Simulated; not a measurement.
## Run report: C$_{2}$F$_{4}$O, frequency calculation

System: C$_{2}$F$_{4}$O, SMILES O=C(F)C(F)(F)F.
Method: HF/3-21G, RHF.

The geometry was optimised with HF/3-21G. Figures and captions count atoms from 1; the log counts them from 0 in places.

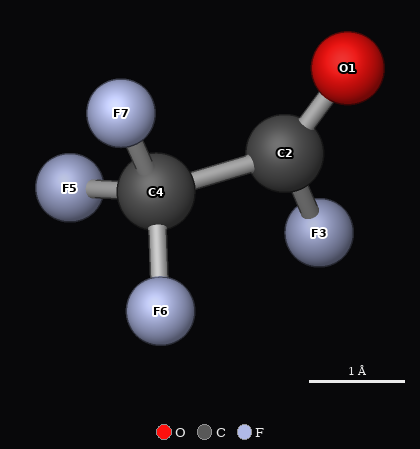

Fig. 1: The input geometry (ball-and-stick view, seen at a tilt; atoms are numbered from 1 in the order of the input).

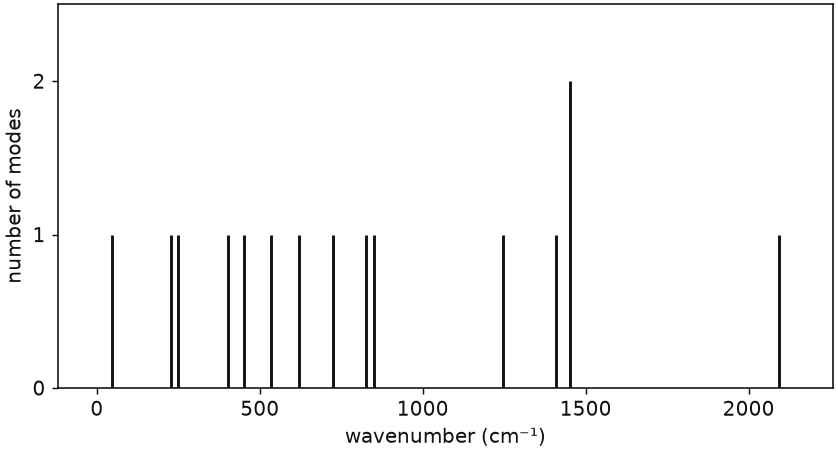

Fig. 2: Harmonic vibrational wavenumbers from the force constants; neighbouring modes closer than 9 cm⁻¹ are counted in one stick. 15 modes from 45 to 2094 cm⁻¹, none imaginary.

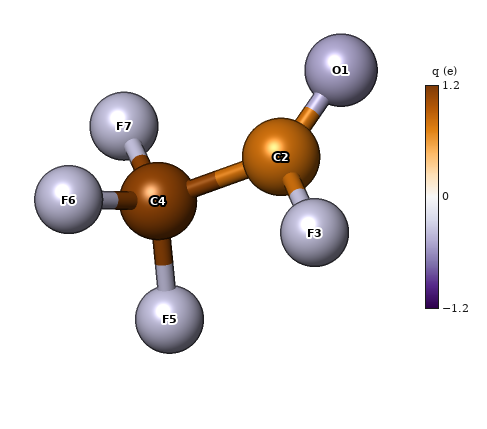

Fig. 3: Mulliken charges, as the colour of each atom (ball-and-stick view, seen at a tilt; atoms are numbered from 1 in the order of the input). By element: O −0.48, C +0.83 to +1.12 and F −0.37 to −0.36 e.

The input and output of the run follow.

**The input**
```yaml
crystal:
  periodic: [false, false, false]
  atoms:
    - symbol: O
      position_ang: [1.064117, -1.387049, 0.693894]
    - symbol: C
      position_ang: [0.094643, -0.780542, 0.424986]
    - symbol: F
      position_ang: [-1.142252, -1.188423, 0.735342]
    - symbol: C
      position_ang: [0.018622, 0.539371, -0.299501]
    - symbol: F
      position_ang: [-0.707732, 0.406948, -1.419598]
    - symbol: F
      position_ang: [-0.575182, 1.456590, 0.478894]
    - symbol: F
      position_ang: [1.247794, 0.953105, -0.614028]
basis:
  gaussian:
    orbitals: 3-21G.json
hamiltonian:
  xc: hf
phonons:
  temperatures:
    t_min: 298.15
    t_max: 298.15
    t_step: 1
```

Launched with:
```bash
dft run input.yaml --threads 1 --pin off --max-ram 3480MiB --events-out events.jsonl --progress --plain --runs-dir runs
```

**Log**
```
Functional definition: HF
  name "HF"
  exchange = exact_x
  correlation = 0
750 factors; integrals over basis functions are off by at most 1.3e-4 eV
mean field evaluation 1: about -14832.8576 eV, gradient 5.5e1 eV
mean field evaluation 2: about -14833.1592 eV, gradient 5.6e1 eV
mean field evaluation 4: about -14839.8707 eV, gradient 4.6e0 eV
mean field evaluation 8: about -14839.9747 eV, gradient 7.1e-1 eV
mean field -14839.97922531 eV, -545.3591776309 hartree, gradient 8.2e-5 eV, S^2 0.000000; 0 other end points of the search recorded, 0 dependent functions left out
the calculation of the forces begins
reference -14839.97922531 eV, -545.3591776309 hartree; 28, 28 occupied and 35, 35 virtual orbitals, 750 factors
these checks for a lower state are left out or cut short: stability, starts, cluster_reference, orbital_swaps, neighbouring_geometries, increment
750 factors; integrals over basis functions are off by at most 1.3e-4 eV
mean field evaluation 16: about -14839.5172 eV, gradient 4.5e-3 eV
mean field -14839.97898469 eV, -545.3591687882 hartree, gradient 3.1e-6 eV, S^2 0.000000; 0 other end points of the search recorded, 0 dependent functions left out
[... from here on the field's lines of each further geometry are left out, up to the last ...]
the calculation of the forces begins
reference -14839.97919313 eV, -545.3591764482 hartree; 28, 28 occupied and 35, 35 virtual orbitals, 750 factors
these checks for a lower state are left out or cut short: stability, starts, cluster_reference, orbital_swaps, neighbouring_geometries, increment
750 factors; integrals over basis functions are off by at most 1.3e-4 eV
mean field evaluation 384: about -14839.5128 eV, gradient 1.5e0 eV
mean field -14839.97919057 eV, -545.3591763542 hartree, gradient 3.1e-6 eV, S^2 0.000000; 0 other end points of the search recorded, 0 dependent functions left out
the calculation of the forces begins
reference -14839.97919057 eV, -545.3591763542 hartree; 28, 28 occupied and 35, 35 virtual orbitals, 750 factors
Total energy: -14839.97922531 eV, -545.3591776309 hartree
Atom 0 at     1.064117    -1.387049     0.693894 Å, force     0.000389    -0.000756     0.000242 eV/Å
Atom 1 at     0.094643    -0.780542     0.424986 Å, force    -0.000404     0.000779    -0.000322 eV/Å
Atom 2 at    -1.142252    -1.188423     0.735342 Å, force     0.000525    -0.000109     0.000127 eV/Å
Atom 3 at     0.018622     0.539371    -0.299501 Å, force     0.001037     0.000283    -0.000282 eV/Å
Atom 4 at    -0.707732     0.406948    -1.419598 Å, force    -0.000337     0.000125    -0.000370 eV/Å
Atom 5 at    -0.575182     1.456590     0.478894 Å, force    -0.000449     0.000392     0.000103 eV/Å
Atom 6 at     1.247794     0.953105    -0.614028 Å, force    -0.000760    -0.000715     0.000501 eV/Å
Dipole moment:    -0.062465     0.069218    -0.034070 e Å
Vibrations: 45.07 226.14 248.13 402.73 451.22 533.27 619.96 723.64 825.54 849.84 1246.13 1407.42 1448.78 1453.63 2094.14 cm⁻¹, zero-point energy 0.779590 eV
```

**Key numbers**

```csv
quantity,value
outcome,converged
total energy,−545.359178 hartree
basis functions,63
largest force,0.001 eV/Å
zero-point energy,0.028649 hartree
dipole moment,0.48 D
"wavenumbers, lowest and highest",45 and 2094 cm⁻¹
hardware,"1 thread of AMD EPYC (Zen 5), 64 GiB of memory available, shared host"
wall time,14 s
peak memory,0.14 GiB
```
